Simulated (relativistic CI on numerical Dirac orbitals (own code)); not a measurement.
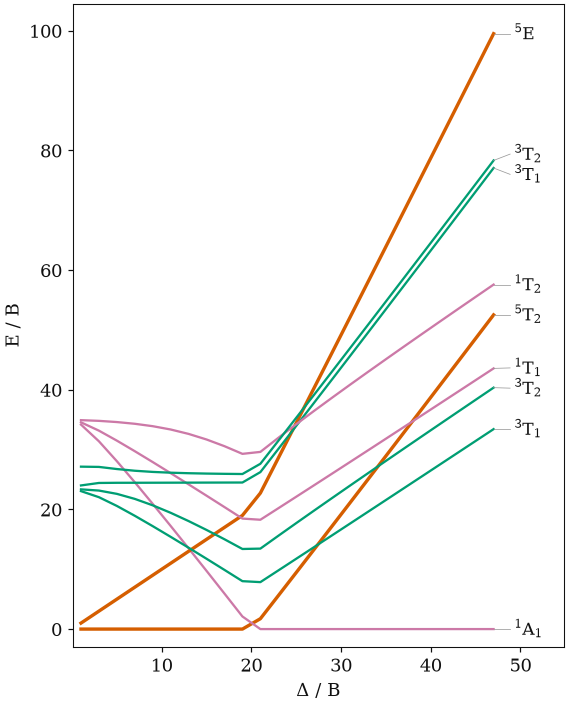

Energies of the terms of d⁶ in an octahedral field as Δ is swept, with B = 1,010 cm⁻¹, C = 4,870 cm⁻¹. Parametric ligand-field model of a d shell (Racah B and C, crystal field, no spin-orbit coupling), computed by exact diagonalisation. Parity subscripts are left off.

**What does the diagram show?**

The ground state changes: ⁵T₂ from Δ/B = 1.00, then ¹A₁ from Δ/B = 21.0. This is a change of spin, from S = 2.0 to S = 0.0, between Δ/B = 19.0 and Δ/B = 21.0. At Δ/B = 25.0 the lowest spin-allowed transitions from ¹A₁ go to ¹T₁ at 22,300 cm⁻¹ (448 nm), ¹T₂ at 34,600 cm⁻¹ (289 nm) and ¹T₂ at 46,800 cm⁻¹ (214 nm).
